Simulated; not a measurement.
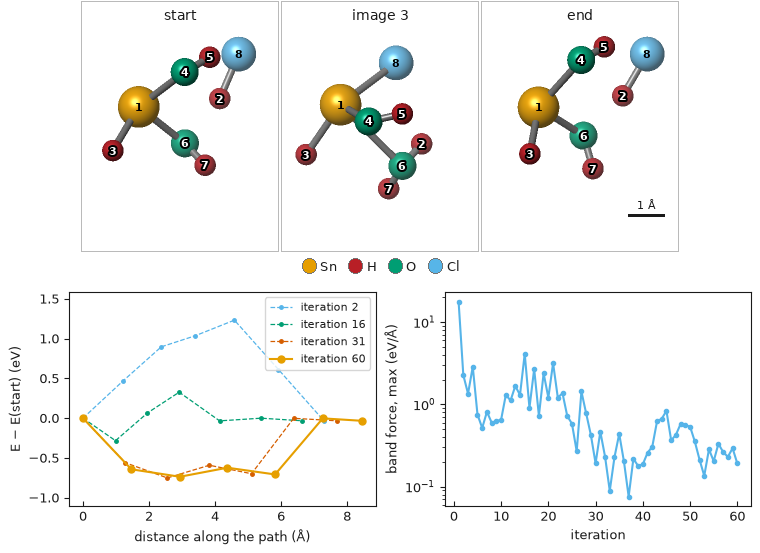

NEB run on SnH4O2Cl (multiplicity 2). Images are numbered from 0 (start) to 6 (end). The plot follows the band through its iterations. The picture is a ball-and-stick view, seen from a free direction.

These are results of UKS B3LYP-D4/def2-SVP, not measurements. Run with 5 movable images; climbing image; force threshold 0.03 eV/Å; iteration limit 60; starting path through a guess of the saddle point.

How did the profile develop, and is the result final?

Answer. The result isn't final. The band hadn't converged when the run stopped after 60 iterations. The largest component of the band force went from 18 to 0.19 eV/Å. The largest force component is 0.38 eV/Å at the start and 0.02 eV/Å at the end; unless such forces sit on atoms held in place, that end is no minimum, and the barrier measured from it can be far off. The first iteration put the highest image at 5.08 eV. Relative to the start the highest point is image 0 at 0.00 eV and the end lies at −0.03 eV, but the profile dips to −0.74 eV at image 2 on the way, so there may be more than one step; on an unconverged band the side maxima are provisional.

Cost: 18 min on 4 threads of AMD EPYC 7R43 64-Core Processor (Zen 3), on a shared host, peak memory 0.34 GiB.
